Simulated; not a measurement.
# Simulated scanning tunnelling microscopy of Pd(533)

Constant-current images of Pd(533), simulated with PBE, 22 × 8 k-points in the plane, at a sample bias of −0.4 V and +1.2 V. Heights count from the topmost atom.

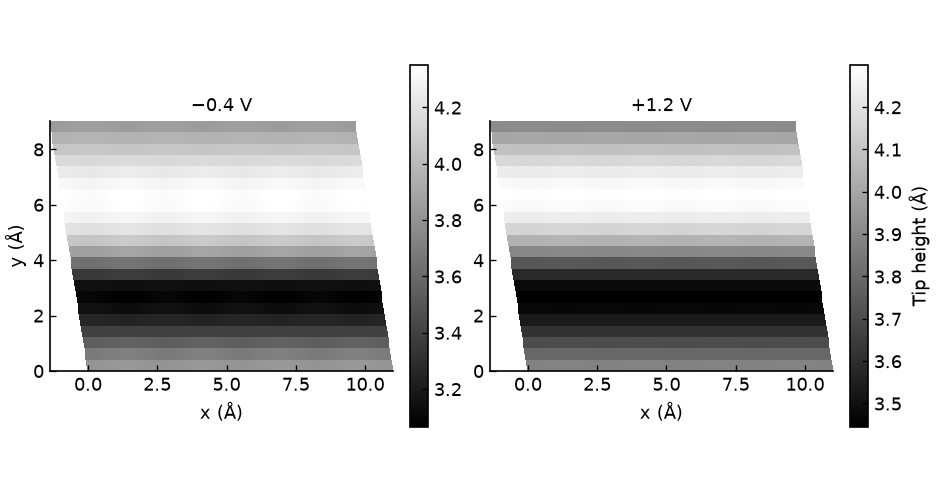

At −0.4 V, where electrons tunnel out of filled states of the sample, the tip stands highest along rows of Pd atoms, the edges of this face's steps, and its height varies by 1.28 Å. At +1.2 V, where electrons tunnel into empty states of the sample, the tip stands highest along rows of Pd atoms, the edges of this face's steps, and its height varies by 0.85 Å. Both polarities show the maximum at the same kind of site. The images rest on the density of states at the tip's centre (Tersoff–Hamann), without a real tip's shape or forces.

Cost of the run (SCF and DOS, PBE, Pd, 11 atoms, k-mesh 22×8×1, cutoff 420 eV): 5.8 min of wall time on 4 threads of Arm Neoverse V1, shared host.
